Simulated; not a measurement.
# Atoms in ZnS

ZnS in the cubic space group F4̄3m, with a = 5.391 Å. The picture shows the structure after relaxing cell and atoms with r²SCAN.

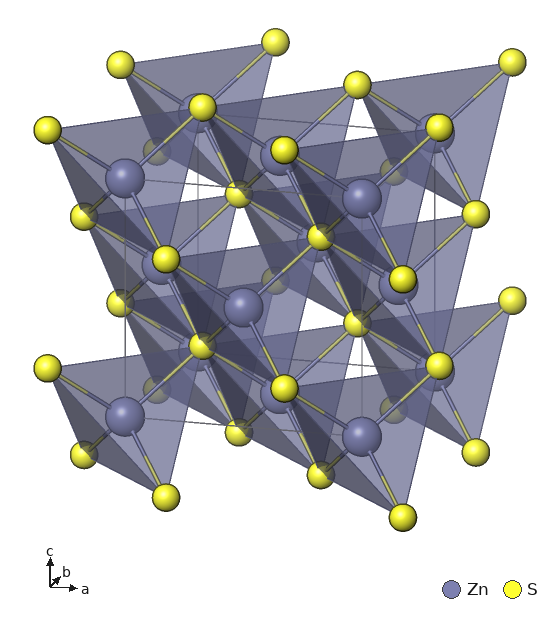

The Zn atoms sit inside the shaded polyhedra. The frame is the conventional cell. Atoms beyond the cell are drawn where they complete the neighbours of those inside.

Each Zn has four S neighbours, 2.33 Å away, at the corners of a regular tetrahedron. The ZnS₄ tetrahedra share corners with one another. Each S is bound to four Zn. Taken together, the bonds run through the whole crystal in three dimensions.

The conventional cell holds 4 formula units in 156.7 Å³, which makes a density of 4.13 g/cm³.

Measured cost: 8.5 s on 4 threads of Intel Xeon at 2.50GHz (Skylake/Cascade Lake), shared host (cell relaxation, r2SCAN, ZnS, 2 atoms, k-mesh 6×6×6, cutoff 500 eV).
